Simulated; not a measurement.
# Atomic motion in the optical modes of MoSeS

A single layer of MoSeS with a hexagonal cell, 3.2 Å from its lowest to its highest nuclei, a = 3.203 Å in the plane. Drawn are three of the zone-centre modes. The arrows give direction and relative size of each atom's displacement. Modes computed with PBEsol by linear response (a plane-wave cutoff of 420 eV and 12 × 12 × 1 k-points).

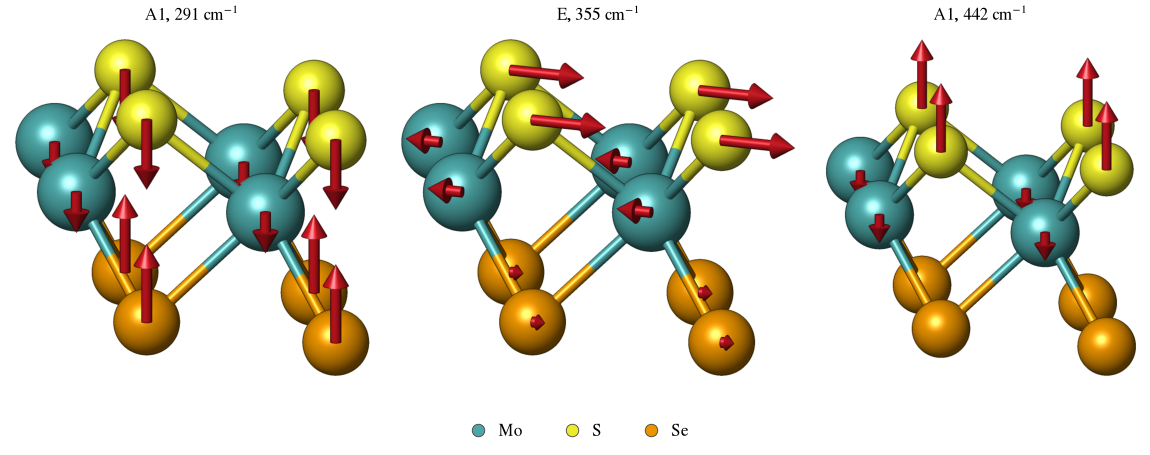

The A1 mode at 291 cm⁻¹: Se has 60 % of the kinetic energy. It is seen in Raman scattering. The E mode at 355 cm⁻¹ is twofold, so the motion can also point elsewhere; in it S has 57 % of the kinetic energy. It is active in infrared absorption and Raman scattering. The A1 mode at 442 cm⁻¹: S has 65 % of the kinetic energy. It is seen in Raman scattering.

Measured cost: 6.7 min on 8 threads of Arm Neoverse V1, shared host (DFPT phonons and Raman tensors, PBEsol, MoSeS, 3 atoms, k-mesh 12×12×1, cutoff 420 eV).
